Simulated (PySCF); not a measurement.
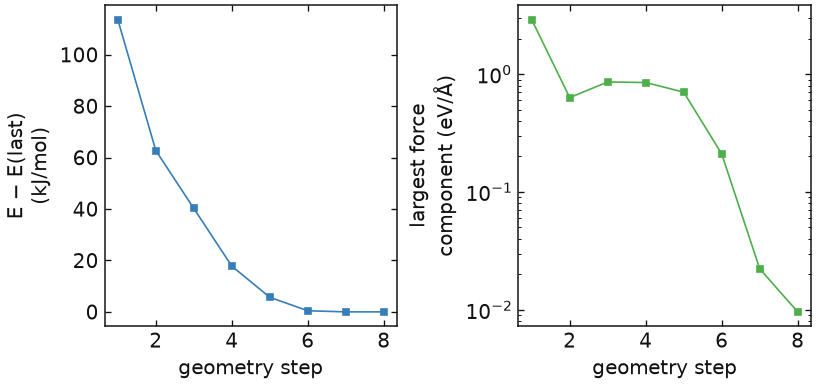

History of a geometry optimisation. The start has point group Cs, which is kept. A held symmetry can leave a saddle point.

System: TeNCl3 (SMILES [N-2][Te@TB19+2](Cl)(Cl)Cl).
Method: RKS-based PBE0, Te def2-SVP with ECP28, N def2-SVP, Cl def2-SVP; non-relativistic Hamiltonian with scalar-relativistic core potentials; density fitting in PySCF 2.14.0.

How did it end, and what did it gain?

The optimisation met its thresholds at geometry 8, counting the start as the first. The energy fell by about 110 kJ/mol from the first step to the last. The largest force component goes from about 2.9 eV/Å at the start to 0.01 eV/Å at the end.

By which step was nine tenths of the energy gained?

By step 5 of 8.

Cost: the PySCF run behind this (5 atoms in its input) needed 12 s on 4 threads (processor not recorded).
